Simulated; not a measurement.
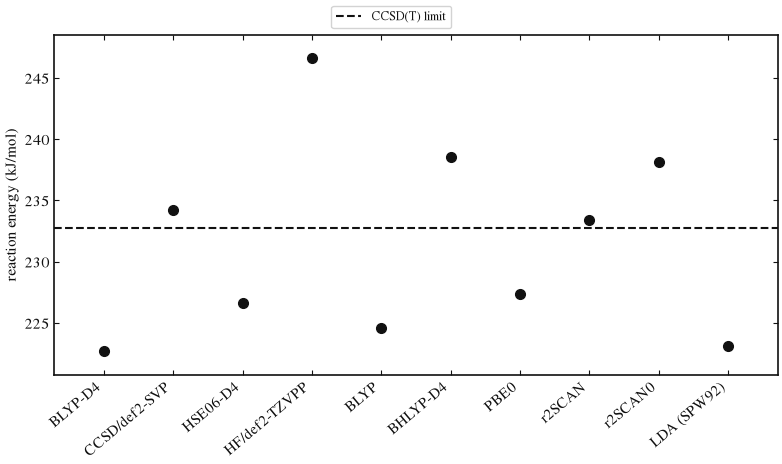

Electronic reaction energy of AlBH₃SOCl (SB[O][AlH][Cl]) + CH₅BO₂ (CB(O)O) → B₂H₄SO₂ (OB(O)BS) + CH₄AlClO (C[O][AlH][Cl]) (SMILES in brackets) at several levels (functionals in def2-TZVPP unless a basis is named), isolated molecules at PBE0-D4 triple-zeta geometries, minima by their frequencies, no zero-point or thermal terms. The line is frozen-core CCSD(T) at the basis limit (MP2 extrapolated from triple and quadruple zeta, plus CCSD(T) less MP2 in a smaller set). No dispersion term is added to BLYP, PBE0, r2SCAN and r2SCAN0. The distance of CCSD/def2-SVP to the limit includes basis error.

Question: What range do the values span, the line included?

Answer: From 222.7 kJ/mol (BLYP-D4) to 246.6 kJ/mol (HF/def2-TZVPP).

Question: Give the values.

Answer:
| level | kJ/mol | less CCSD(T) limit |
| --- | --- | --- |
| BLYP-D4 | 222.7 | −10.1 |
| CCSD/def2-SVP | 234.2 | 1.4 |
| HSE06-D4 | 226.7 | −6.1 |
| HF/def2-TZVPP | 246.6 | 13.8 |
| BLYP | 224.6 | −8.2 |
| BHLYP-D4 | 238.6 | 5.8 |
| PBE0 | 227.4 | −5.4 |
| r2SCAN | 233.4 | 0.6 |
| r2SCAN0 | 238.1 | 5.3 |
| LDA (SPW92) | 223.1 | −9.7 |
| CCSD(T) limit | 232.8 | 0.0 |

Note: one conformer of each flexible molecule.
